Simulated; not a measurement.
# States across oligogermane with two units, isocyanide ends, between Au electrodes

The density of states of oligogermane with two units, isocyanide ends, between Au electrodes, layer by layer along the current (PBE). Dotted lines bound the molecule, the dashed one is the Fermi level; the scale's end colour stands for higher values too. Spin–orbit coupling is left out.

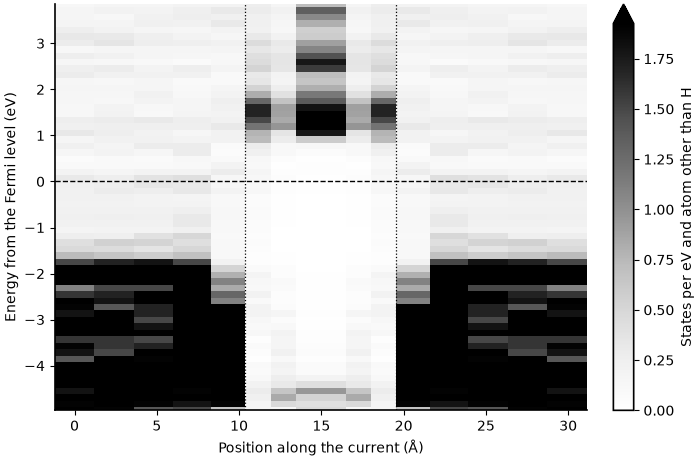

Within 0.15 eV of the Fermi level the electrodes' full layers have about 0.32 states per eV and atom. In the molecule's layers it is about 0.12 (C), about 0.043 (N) and about 0.022 (Ge), counted for each atom other than hydrogen. How many electrons get through, the map alone doesn't tell. Semilocal functionals put a molecule's levels too close to the Fermi level, which as a rule makes such junctions conduct too well.

Unless a measurement is named, the values are calculated.

Cost of the run (SCF, transmission and DOS, PBE, GeH2Au37CN, 84 atoms, k-mesh 4×4×1, cutoff 420 eV): 7.8 min of wall time on 1 × NVIDIA GB200 (shared by up to 2 runs) with 16 threads of Arm Neoverse V2, shared host.
